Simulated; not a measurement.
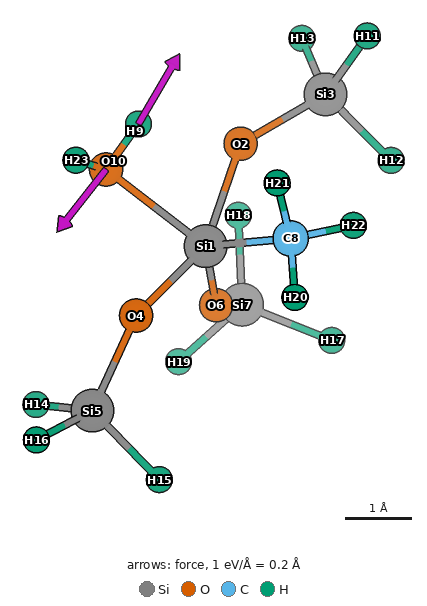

Starting geometry of CH$_{14}$O$_{4}$Si$_{4}$ (started from a transition state, displaced along its imaginary mode) with the computed forces as purple arrows. The picture is a ball-and-stick view, seen from a free direction.

The calculation used an electronic-structure code, RKS PBE0-D4/def2-TZVP.

Input file:
```yaml
crystal:
  periodic: [false, false, false]
  atoms:
    - {symbol: Si, position_ang: [-0.425380, 0.351871, 0.188044]}
    - {symbol: O, position_ang: [-0.224683, 0.159267, -1.613886]}
    - {symbol: Si, position_ang: [0.819374, 0.419699, -2.824960]}
    - {symbol: O, position_ang: [-1.263352, 0.360359, 1.679472]}
    - {symbol: Si, position_ang: [-1.082764, -0.462502, 3.089836]}
    - {symbol: O, position_ang: [0.665612, -0.786090, 0.596983]}
    - {symbol: Si, position_ang: [1.717158, -1.901174, 0.036968]}
    - {symbol: C, position_ang: [-0.033187, 2.158027, 0.107021]}
    - {symbol: H, position_ang: [-1.826356, -0.217144, -1.334761]}
    - {symbol: O, position_ang: [-2.065386, -0.373883, -0.501203]}
    - {symbol: H, position_ang: [0.528039, 1.704050, -3.530947]}
    - {symbol: H, position_ang: [2.204310, 0.483168, -2.283915]}
    - {symbol: H, position_ang: [0.752769, -0.666251, -3.850204]}
    - {symbol: H, position_ang: [-1.248631, -1.931648, 2.889676]}
    - {symbol: H, position_ang: [0.244853, -0.229162, 3.723786]}
    - {symbol: H, position_ang: [-2.130572, -0.013541, 4.051554]}
    - {symbol: H, position_ang: [3.092372, -1.354591, 0.134238]}
    - {symbol: H, position_ang: [1.427681, -2.274000, -1.371903]}
    - {symbol: H, position_ang: [1.588706, -3.102849, 0.896982]}
    - {symbol: H, position_ang: [0.072955, 2.606134, 1.092475]}
    - {symbol: H, position_ang: [-0.821912, 2.688612, -0.434605]}
    - {symbol: H, position_ang: [0.885939, 2.285668, -0.467697]}
    - {symbol: H, position_ang: [-2.877245, 0.095882, -0.273054]}
basis:
  gaussian: {orbitals: def2-TZVP}
hamiltonian: {xc: pbe0, dispersion: d4}
relax: {f_tol: 0.005, max_steps: 200}
```

Launched with:
```bash
dft run in.yaml --threads 4 --pin off --events-out ev --progress --plain --max-ram 66560MiB --backend cuda --devices 0, --max-vram 37GiB
```

What follows when this structure is relaxed?

It isn't relaxed: the largest force vector, on H atoms, is 6.56 eV/Å. The final displacements have little in common with the starting forces (cosine between the two patterns −0.08). H18 moves most after the best rigid fit: 2.66 Å. Largest moves by element: H 2.66 Å, O 1.60 Å, Si 1.36 Å, C 0.58 Å. Near-neighbour distances that change, for instance: Si1–H9 2.146 → 3.995 Å, Si1–O10 1.921 → 3.313 Å, Si1–O2 1.823 → 1.617 Å, H9–O10 0.881 → 0.959 Å. Bonds break: Si1–O10 (1.92 → 3.31 Å). Among the angles between lasting bonds that change: O2–Si1–O4 156.4° → 109.3°, O2–Si1–C8 92.1° → 112.4°, O6–Si1–C8 123.4° → 111.3°. Among other motions, groups turn about O2–Si3 by about 125°, Si1–O2 by about 90°, O6–Si7 by about 75°. Over 89 accepted moves (94 points after the start) the energy falls by 1.671 eV. Largest force component: 6.4 eV/Å at the start, 0.0016 eV/Å at the end. The line search rejected the trial steps at points 19, 27, 34, 80, 81 of the run, counted from 0.

Cost: the PBE0-D4/def2-TZVP run behind this (23 atoms in its input) took 4 min on one NVIDIA H100 GPU, with 4 threads of AMD EPYC 7R13. The host and GPU were shared, and the program was a development build.
